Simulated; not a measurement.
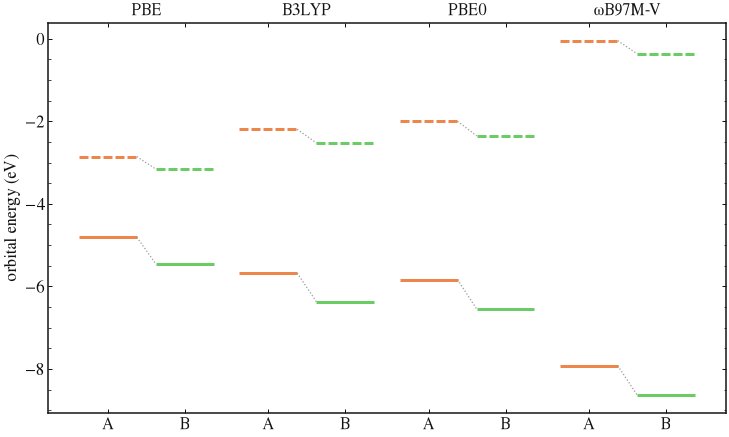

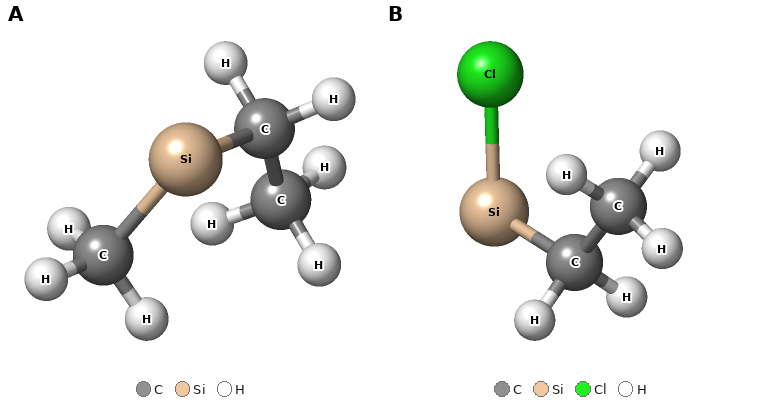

One change: A, C₃H₈Si (SMILES CC[Si]C), becomes B, C₂H₅ClSi (SMILES CC[Si]Cl). CH₃ on Si is replaced by Cl. HOMO (solid) and LUMO (dashed) computed in def2-TZVPP at PBE0-D4/def2-TZVP geometries, both minima by their frequencies, gas phase.

What does the change do to HOMO and LUMO?

Answer. PBE: the HOMO falls by 0.66 eV, the LUMO falls by 0.31 eV, and the separation goes from 1.95 to 2.30 eV. B3LYP: the HOMO falls by 0.70 eV, the LUMO falls by 0.33 eV, and the separation goes from 3.48 to 3.85 eV. PBE0: the HOMO falls by 0.72 eV, the LUMO falls by 0.36 eV, and the separation goes from 3.84 to 4.20 eV. ωB97M-V: the HOMO falls by 0.71 eV, the LUMO falls by 0.32 eV, and the separation goes from 7.88 to 8.27 eV.

Do the functionals agree on the effect?

Answer. They agree on the direction for both levels; the HOMO shift lies between −0.72 and −0.66 eV and the LUMO shift between −0.36 and −0.31 eV, while the separations themselves differ by up to 6.0 eV between functionals.

Caveats: one conformer of each flexible molecule.
